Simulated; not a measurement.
```cif
data_structure
_symmetry_space_group_name_H-M 'P 1'
_symmetry_Int_Tables_number 1
_cell_length_a 8.5403
_cell_length_b 3.8654
_cell_length_c 5.1256
_cell_angle_alpha 89.998
_cell_angle_beta 119.766
_cell_angle_gamma 90.003
_cell_volume 146.88
loop_
_atom_site_label
_atom_site_type_symbol
_atom_site_fract_x
_atom_site_fract_y
_atom_site_fract_z
_atom_site_occupancy
H1 H 0.09113 0.00000 0.11385 1
H2 H 0.59113 0.50000 0.11385 1
Pb1 Pb 0.31281 0.99998 0.81317 1
Pb2 Pb 0.81281 0.49998 0.81317 1
N1 N 0.01686 0.49991 0.48627 1
N2 N 0.51686 0.99991 0.48627 1
O1 O 0.46150 0.49998 0.02058 1
O2 O 0.96150 0.99998 0.02058 1
O3 O 0.12154 0.50000 0.38466 1
O4 O 0.62154 0.00000 0.38466 1
O5 O 0.08315 0.49996 0.77017 1
O6 O 0.58315 0.99996 0.77017 1
O7 O 0.34798 0.99995 0.32082 1
O8 O 0.84798 0.49995 0.32082 1
```

Space group Cm (the run itself found P1); a generated structure, not necessarily the stable one; computed pressure about 20 GPa in this cell.

Computed with Kohn-Sham DFT of a periodic cell, PBE, built-in PAW.

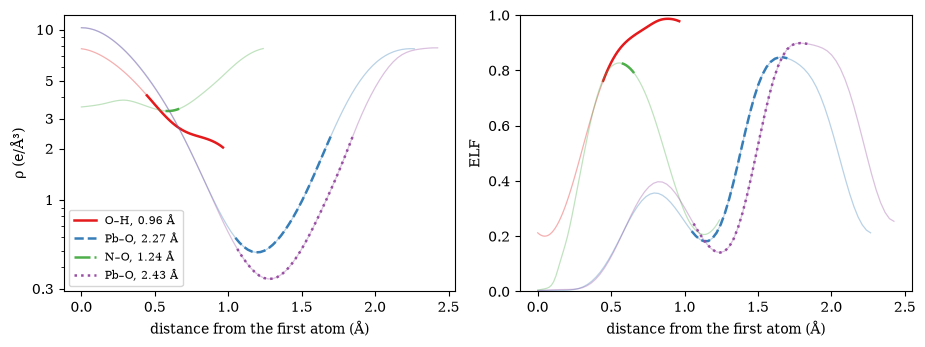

HPbNO4. Valence charge density (pseudo) and electron localisation function along straight lines between neighbouring atoms. Thin, pale parts lie inside the atomic spheres.

Core electrons are frozen (PAW), and the valence fields are smoothed inside the atomic spheres.

Q: What can be read from the curves?

A: O–H (0.96 Å): ρ at the midpoint is about 3.8 e/Å³; the ELF climbs to about 1 towards the hydrogen, as it does in any bond to H; an ordinary covalent bond to hydrogen.
Pb–O (2.27 Å): ρ is about 0.51 e/Å³ halfway; the ELF peaks at about 0.85 in the valence shell of O, 0.6 Å from its nucleus, and drops to about 0.20 between the two atoms.
N–O (1.24 Å): ρ at the midpoint is about 3.3 e/Å³; the ELF peaks at about 0.85 between the atoms (inside overlapping PAW spheres, so only a guide): localised, covalent bonding.
Pb–O (2.43 Å): ρ at the midpoint is about 0.36 e/Å³; the ELF peaks at about 0.90 in the valence shell of O, 0.6 Å from its nucleus, and drops to about 0.15 between the two atoms.

Timing: the PBE cell relaxation behind this (7 atoms in its input) took 44 s of wall time on 8 threads of Intel Xeon Platinum 8488C (Sapphire Rapids), with a peak memory of 0.66 GiB. Launch command: `dft run input.yaml --threads 8 --pin off --max-ram 20480MiB --backend cpu --events-out ev --progress --plain --runs-dir out`. The host was shared, so the time is rough. The program was a development build.
